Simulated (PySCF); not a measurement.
## NMR shielding calculation of C3H4FNO2Si

- system: C3H4FNO2Si
- method: GIAO PBE0/pcSseg-1 NMR shielding, non-relativistic, gas phase (PySCF 2.14.0)

The geometry comes from this level: GFN2-xTB, MD frame at 250 fs, 300 K. It belongs to a series of runs on one base structure; here: MD frame at 250 fs, 300 K. Figures and captions count atoms from 1; the log counts them from 0 in places.

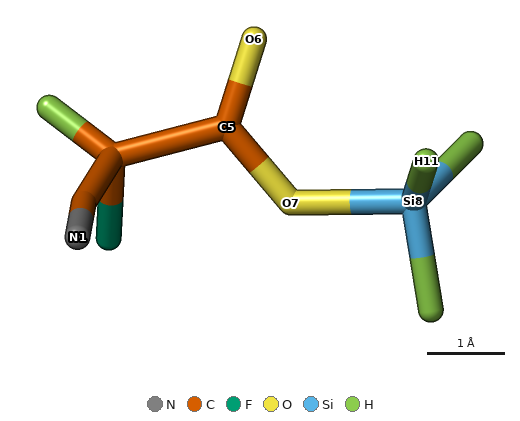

**Figure 1.** The structure as given in the input (stick view, seen at a tilt; atoms are numbered from 1 in the order of the input). Bond lengths as drawn: C–C 1.40 to 1.54 Å, C–F 1.43 Å, C–H 1.08 Å, C–N 1.17 Å, C–O 1.20 to 1.31 Å, H–Si 1.45 to 1.49 Å and O–Si 1.63 Å.

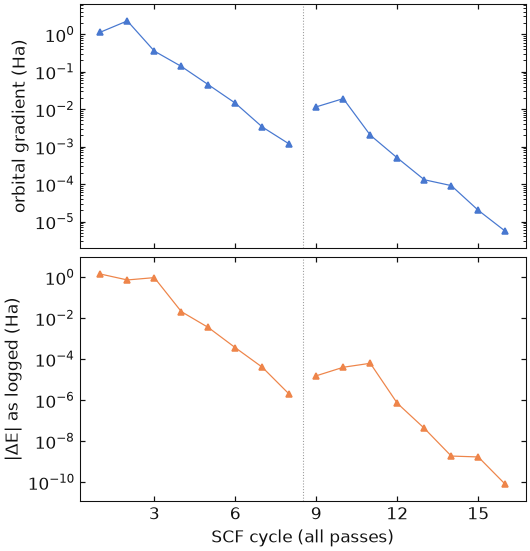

**Figure 2.** Convergence of the self-consistent field: orbital gradient and size of the energy change against the SCF cycle. The dotted line marks the change from a coarse to the final integration grid. The first 8 cycles use a coarse grid, the final grid takes over at cycle 9, and the field converges after 16 cycles in all.

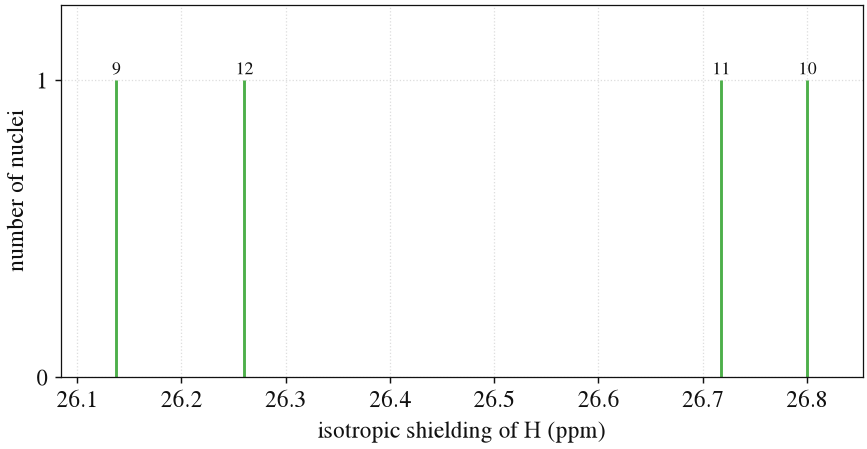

**Figure 3.** Isotropic shieldings of the hydrogen nuclei in this fixed geometry, labelled by atom number; shielding grows to the right, so chemical shift grows to the left. The least shielded is H9 (26.1 ppm), the most shielded H10 (26.8 ppm).

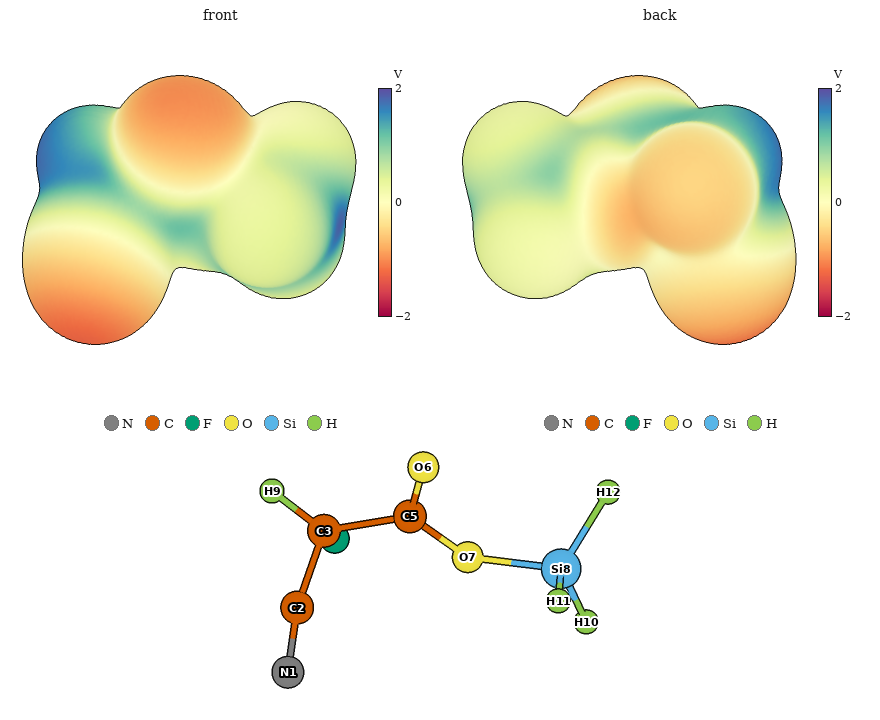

**Figure 4.** The molecular electrostatic potential painted on the density surface at 0.001 e/bohr³, seen face on and from behind; the colour scale runs from red (negative) to blue (positive). The bare structure is drawn below in the same view. A positive charge is drawn to the negative regions and a negative charge to the positive ones. Its dipole moment is 1.79 D.

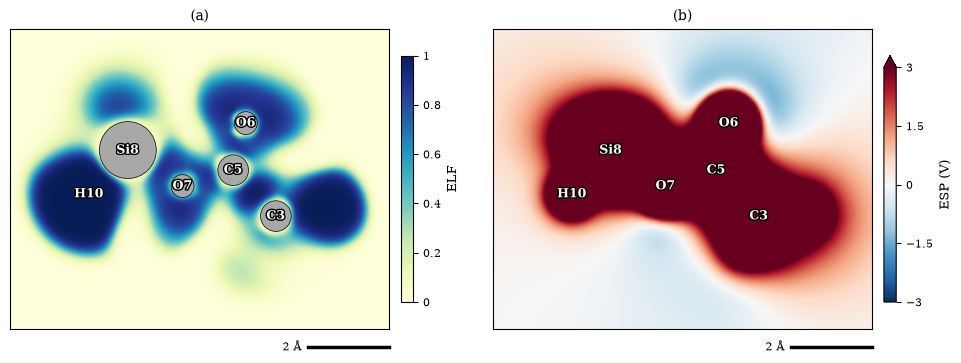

**Figure 5.** (a) electron localisation function; (b) molecular electrostatic potential on the plane of atoms C3, C5 and O6. Grey discs, where drawn, cover atomic cores. Atoms in the plane: C, O, Si and H. C–O (1.20 Å): the ELF peaks at about 0.85 between the atoms; a multiple bond by its length, whose ELF region spreads away from the axis.

The input that produced these results follows, with the program's output.

The input:
```
{"job": {"kind": "nmr", "xc": "PBE0", "basis": "pcSseg-1", "pop": false}, "charge": 0, "multiplicity": 1}
N     -3.192500    -1.380700     0.109100
C     -2.765100    -0.299800     0.267700
C     -1.998200     0.841400     0.522000
F     -1.976800     1.520400    -0.736900
C     -0.535700     0.424800     0.771800
O     -0.019600     0.527700     1.849000
O      0.128300     0.040500    -0.287200
Si     1.575800    -0.702000    -0.346500
H     -2.613900     1.483600     1.141600
H      1.627500    -0.853600    -1.792500
H      1.476500    -1.889500     0.474100
H      2.678300     0.211800     0.052000
```

The first line tells a small driver script what to run in PySCF; the rest is the geometry in Å.

Launch command:
```bash
OMP_NUM_THREADS=1 python <driver script> task.json out
```

Output:
```
coarse grid: 11688 points
cycle   1  E = -710.2932992939  dE =  1.407e+00  |g| = 1.134e+00  |ddm| = 3.282e+00
cycle   2  E = -709.5719323309  dE =  7.214e-01  |g| = 2.268e+00  |ddm| = 2.255e+00
cycle   3  E = -710.5088919096  dE = -9.370e-01  |g| = 3.552e-01  |ddm| = 1.674e+00
cycle   4  E = -710.5295246951  dE = -2.063e-02  |g| = 1.384e-01  |ddm| = 2.928e-01
cycle   5  E = -710.5329826111  dE = -3.458e-03  |g| = 4.504e-02  |ddm| = 1.039e-01
cycle   6  E = -710.5333399860  dE = -3.574e-04  |g| = 1.447e-02  |ddm| = 3.410e-02
cycle   7  E = -710.5333796996  dE = -3.971e-05  |g| = 3.345e-03  |ddm| = 1.041e-02
cycle   8  E = -710.5333816096  dE = -1.910e-06  |g| = 1.172e-03  |ddm| = 2.736e-03
final grid: 112056 points
cycle   9  E = -710.6065402745  dE = -1.522e-05  |g| = 1.153e-02  |ddm| = 2.093e-02
cycle  10  E = -710.6065005386  dE =  3.974e-05  |g| = 1.914e-02  |ddm| = 1.845e-02
cycle  11  E = -710.6065624971  dE = -6.196e-05  |g| = 2.025e-03  |ddm| = 1.156e-02
cycle  12  E = -710.6065631928  dE = -6.957e-07  |g| = 5.006e-04  |ddm| = 1.452e-03
cycle  13  E = -710.6065632346  dE = -4.183e-08  |g| = 1.307e-04  |ddm| = 4.076e-04
cycle  14  E = -710.6065632365  dE = -1.845e-09  |g| = 9.121e-05  |ddm| = 1.289e-04
cycle  15  E = -710.6065632381  dE = -1.668e-09  |g| = 1.999e-05  |ddm| = 6.442e-05
cycle  16  E = -710.6065632382  dE = -7.731e-11  |g| = 5.535e-06  |ddm| = 1.618e-05
converged SCF energy = -710.6065632382

GIAO shielding tensors (ppm)
atom      isotropic    diamagn.    paramagn.     s11        s22        s33       span
  0 N      -80.053     337.035    -417.088   -255.337   -229.460    244.638    499.975
  1 C       61.341     263.759    -202.418    -60.609    -53.101    297.734    358.343
  2 C      110.083     240.922    -130.839     84.239     96.340    149.669     65.431
  3 F      361.742     473.448    -111.706    308.047    358.172    419.008    110.961
  4 C       18.899     246.798    -227.899    -86.209     69.804     73.101    159.310
  5 O     -157.008     401.619    -558.627   -434.262   -306.265    269.504    703.766
  6 O      156.110     401.739    -245.629     14.303    213.958    240.069    225.766
  7 Si     386.546     881.133    -494.587    354.722    357.543    447.374     92.651
  8 H       26.137      24.817       1.320     23.120     25.282     30.010      6.890
  9 H       26.800      30.321      -3.521     23.057     25.907     31.437      8.380
 10 H       26.718      30.372      -3.654     23.364     25.319     31.471      8.107
 11 H       26.260      29.347      -3.086     23.218     24.619     30.944      7.726
```

Key numbers:

- outcome: converged
- total energy: −710.606563 hartree
- HOMO: −9.05 eV
- LUMO: −1.86 eV
- dipole moment: 1.79 D
- isotropic shielding, N: −80.1 ppm
- isotropic shielding, C: 18.9 to 110.1 ppm
- isotropic shielding, F: 361.7 ppm
- isotropic shielding, O: −157.0 to 156.1 ppm
- isotropic shielding, Si: 386.5 ppm
- hardware: 1 CPU thread, shared host
- wall time: 72 s
- peak memory: 0.74 GiB

Hardware used: one thread of Intel Xeon at 2.5 GHz. The machine was shared with other jobs.
